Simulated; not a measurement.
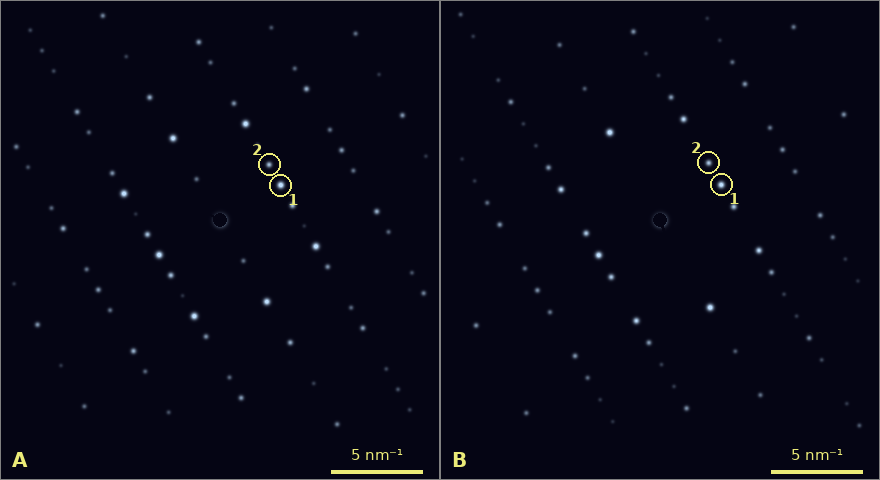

Kinematic electron diffraction patterns (300 kV, B = 0.5 Å², same scale) along [010] of the run's own cell, for the start and the end of one relaxation of SiB2 with the program, DFT, PAW plane waves, lda. k mesh 6×6×4. The start is a generated model structure, and the relaxation ends in the nearest stationary point of its symmetry, not necessarily the ground state. Spot 1 is -1 0 0 and spot 2 is -1 0 1 in both.

Start structure:

```
CELL_PARAMETERS angstrom
1.48639 2.57450 0.00000
-1.48639 2.57450 0.00000
0.00000 0.00000 7.66567
ATOMIC_POSITIONS crystal
Si 0.33330 0.33340 0.25000
Si 0.66660 0.66670 0.75000
B 0.33330 0.33340 0.54800
B 0.66660 0.66670 0.04800
B 0.33330 0.33340 0.95200
B 0.66670 0.66670 0.45200
```

Q: Which pattern belongs to the start structure, and which to the relaxed one?

A: A is the start: its cell gives d(1) = 2.575 Å, d(2) = 2.441 Å and an angle of 18.6°. B is the relaxed structure, with d(1) = 2.555 Å (-0.8 %), d(2) = 2.406 Å (-1.4 %) and 19.6°.

Q: Name reflections whose intensity changes strongly on relaxation.

A: 0 0 2 fades out of sight; 0 0 6 goes from 20 to 2.2 % of the strongest spot; 1 0 -3 goes from 95 to 49 % of the strongest spot; 2 0 -3 goes from 21 to 12 % of the strongest spot.

Q: Summarise the relaxation behind the change.

A: The volume changed by -8.1 % to 8.99 Å³ an atom; with the mean shift removed, the atoms moved by up to 0.15 Å relative to the cell; the space group stayed P6_3/mmc (No. 194); the free energy fell by 230 meV an atom. Relaxed cell: a = 2.950 Å, b = 2.950 Å, c = 7.156 Å, α = 90.00°, β = 90.00°, γ = 60.00°.

The run behind this (6 atoms in its input) needed 74 s (wall time) on 2 threads of Arm Neoverse N1, with a peak memory of 0.37 GiB. Launch command: `dft run input.yaml --threads 2 --pin off --max-ram 3584MiB --backend cpu --events-out ev --progress --plain --runs-dir out`. The host was shared, and the program was a development build.
